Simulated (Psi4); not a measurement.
## Run report: SiPH3Cl, single-point calculation

SiPH3Cl, multiplicity 4, SMILES P[SiH]Cl, computed with MP2/6-311+G**, UHF (Psi4 1.11).

The run did not end well. The geometry is that of the parent species in another charge or spin state. The geometry comes from this level: GFN2-xTB.

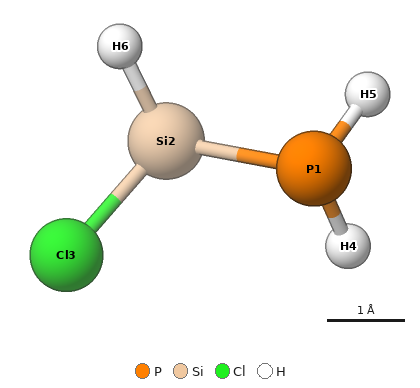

**Figure 1.** The structure as given in the input (ball-and-stick view, seen at a tilt; atoms are numbered from 1 in the order of the input). Bond lengths as drawn: Cl–Si 2.03 Å, H–P 1.38 to 1.39 Å, H–Si 1.47 Å and P–Si 2.24 Å.

Outcome

| quantity | value |
| --- | --- |
| outcome | not converged |
| hardware | 1 thread of Intel Xeon (Sapphire Rapids), 192 GiB of memory available, shared host |
| wall time | 17 s |
| peak memory | 0.24 GiB |

What went wrong

The run did not converge: “Could not converge SCF iterations in 200 iterations.” Its last values are not results.

The input (clh3psi.dat)
```
memory 1600 MB

molecule {
  0 4
  P     -0.416120     0.339600    -1.149360
  Si     0.362920    -0.132060     0.895920
  Cl     1.453060    -1.845610     0.820500
  H     -1.414820    -0.622100    -1.156700
  H     -1.279720     1.333820    -0.722090
  H      1.294660     0.926350     1.311730
  symmetry c1
}

set basis 6-311+G**
set reference uhf
set puream true
set scf_type df
set num_frozen_docc 15
set maxiter 200
set damping_percentage 30
set guess sap
set d_convergence 1e-06

e = energy("mp2")
```

Launched with:
```bash
psi4 -n 1 clh3psi.dat clh3psi.out
```

Log
```
Psi4 1.11 release

   => Loading Basis Set <=

    Name: 6-311+G**
    Role: ORBITAL
    Keyword: BASIS

         ---------------------------------------------------------
                                   SCF
                              UHF Reference
                        1 Threads,   1525 MiB Core
         ---------------------------------------------------------

  ==> Geometry <==

    Molecular point group: c1
    Full point group: C1

    Geometry (in Angstrom), charge = 0, multiplicity = 4:

       Center              X                  Y                   Z               Mass
    ------------   -----------------  -----------------  -----------------  -----------------
         P           -0.897491356933     0.917918291759    -1.330760702828    30.973761998420
         SI          -0.118451356933     0.446258291759     0.714519297172    27.976926534650
         CL           0.971688643067    -1.267291708241     0.639099297172    34.968852682000
         H           -1.896191356933    -0.043781708241    -1.338100702828     1.007825032230
         H           -1.761091356933     1.912138291759    -0.903490702828     1.007825032230
         H            0.813288643067     1.504668291759     1.130329297172     1.007825032230

  Running in c1 symmetry.

  Rotational constants: A =      0.45672  B =      0.07910  C =      0.06915 [cm^-1]
  Rotational constants: A =  13692.23812  B =   2371.33735  C =   2073.06762 [MHz]
  Nuclear repulsion =  183.010125253006549

  Charge       = 0
  Multiplicity = 4
  Electrons    = 49
  Nalpha       = 26
  Nbeta        = 23

  ==> Algorithm <==

  SCF Algorithm Type is DF.
  DIIS enabled.
  MOM disabled.
  Fractional occupation disabled.
  Guess Type is SAP.
  Energy threshold   = 1.00e-08
  Density threshold  = 1.00e-06
  Integral threshold = 1.00e-12

  ==> Primary Basis <==

  Basis Set: 6-311+G**
    Blend: 6-311+G**
    Number of shells: 54
    Number of basis functions: 108
    Number of Cartesian functions: 111
    Spherical Harmonics?: true
    Max angular momentum: 2

   => Loading Basis Set <=

    Name: (6-311+G** AUX)
    Role: JKFIT
    Keyword: DF_BASIS_SCF

  ==> Integral Setup <==

  DFHelper Memory: AOs need 0.048 GiB; user supplied 1.118 GiB.
  SCF_SUBTYPE=INCORE selected. In-core MEM_DF algorithm will be used.
  Using in-core AOs.

  ==> MemDFJK: Density-Fitted J/K Matrices <==

    J tasked:                   Yes
    K tasked:                   Yes
    wK tasked:                   No
    Memory [MiB]:              1144
    Algorithm:                 Core
    Schwarz Cutoff:           1E-12
    Mask sparsity (%):       5.3841
    Fitting Condition:        1E-10

   => Auxiliary Basis Set <=

  Basis Set: (6-311+G** AUX)
    Blend: HEAVY-AUG-CC-PVTZ-JKFIT
    Number of shells: 156
    Number of basis functions: 528
    Number of Cartesian functions: 645
    Spherical Harmonics?: true
    Max angular momentum: 4

  Minimum eigenvalue in the overlap matrix is 7.8725288144E-04.
  Reciprocal condition number of the overlap matrix is 1.1341905637E-04.
    Using symmetric orthogonalization.

  ==> Pre-Iterations <==

  ==> SAP guess <==

   => Molecular Quadrature <=

    Radial Scheme          =       TREUTLER
    Pruning Scheme         =           NONE
    Nuclear Scheme         =       TREUTLER

    Blocking Scheme        =         OCTREE
    BS radius alpha        =              1
    Pruning alpha          =              1
    Radial Points          =             75
    Spherical Points       =            302
    Total Points           =         131511
    Total Blocks           =           1043
    Max Points             =            256
    Max Functions          =             98
    Weights Tolerance      =       1.00E-15

   -------------------------------------------------------
    Irrep   Nso     Nmo     Nalpha   Nbeta   Ndocc  Nsocc
   -------------------------------------------------------
     A        108     108      26      23      23       3
   -------------------------------------------------------
    Total     108     108      26      23      23       3
   -------------------------------------------------------

  ==> Iterations <==

                           Total Energy        Delta E     RMS |[F,P]|

   @DF-UHF iter   1: -1089.67378659885321   -1.08967e+03   1.59113e-02 ADIIS/DIIS
   @DF-UHF iter   2: -1090.07284157054073   -3.99055e-01   8.28245e-03 ADIIS/DIIS/DAMP=30%
   @DF-UHF iter   3: -1089.65037269026016    4.22469e-01   1.80119e-03 ADIIS/DIIS/DAMP=30%
   @DF-UHF iter   4: -1090.38530559355331   -7.34933e-01   1.69202e-03 ADIIS/DIIS/DAMP=30%
   @DF-UHF iter   5: -1090.62394028531435   -2.38635e-01   9.84915e-04 ADIIS/DIIS/DAMP=30%
   @DF-UHF iter   6: -1090.60125926589785    2.26810e-02   8.36251e-04 ADIIS/DIIS/DAMP=30%
   @DF-UHF iter   7: -1090.66782764407890   -6.65684e-02   7.33172e-04 ADIIS/DIIS/DAMP=30%
   @DF-UHF iter   8: -1090.68097923756727   -1.31516e-02   5.40013e-04 ADIIS/DIIS/DAMP=30%
   @DF-UHF iter   9: -1090.70101048486458   -2.00312e-02   3.47670e-04 ADIIS/DIIS/DAMP=30%
   @DF-UHF iter  10: -1090.72696277458908   -2.59523e-02   2.41439e-04 ADIIS/DIIS/DAMP=30%
[... 180 lines of further cycles ...]
   @DF-UHF iter 191: -1090.71913166485183   -5.35885e-03   1.04799e-04 ADIIS/DIIS/DAMP=30%
   @DF-UHF iter 192: -1090.71173956408438    7.39210e-03   1.33742e-04 ADIIS/DIIS/DAMP=30%
   @DF-UHF iter 193: -1090.71629514215988   -4.55558e-03   1.24758e-04 ADIIS/DIIS/DAMP=30%
   @DF-UHF iter 194: -1090.71346824005104    2.82690e-03   1.27340e-04 ADIIS/DIIS/DAMP=30%
   @DF-UHF iter 195: -1090.72013849657583   -6.67026e-03   1.01798e-04 ADIIS/DIIS/DAMP=30%
   @DF-UHF iter 196: -1090.71407035747916    6.06814e-03   8.60902e-05 DIIS/DAMP=30%
   @DF-UHF iter 197: -1090.71715757862285   -3.08722e-03   1.04473e-04 ADIIS/DIIS/DAMP=30%
   @DF-UHF iter 198: -1090.71860285000184   -1.44527e-03   1.14552e-04 ADIIS/DIIS/DAMP=30%
   @DF-UHF iter 199: -1090.73146654320931   -1.28637e-02   1.64175e-04 ADIIS/DIIS/DAMP=30%
   @DF-UHF iter 200: -1090.72200426539257    9.46228e-03   1.10434e-04 ADIIS/DIIS/DAMP=30%

PsiException: Could not converge SCF iterations in 200 iterations.

  Failed to converge.

psi4.driver.p4util.exceptions.SCFConvergenceError: Could not converge SCF iterations in 200 iterations.

Printing out the relevant lines from the Psithon --> Python processed input file:
    core.set_global_option("NUM_FROZEN_DOCC", 15)
    core.set_global_option("MAXITER", 200)
    core.set_global_option("DAMPING_PERCENTAGE", 30)
    core.set_global_option("GUESS", "sap")
    core.set_global_option("D_CONVERGENCE", 1e-06)
--> e = energy("mp2")

!-------------------------------------------------------!
!                                                       !
!  Could not converge SCF iterations in 200 iterations. !
!                                                       !
!-------------------------------------------------------!

    Psi4 run time: 0:00:16.07
```
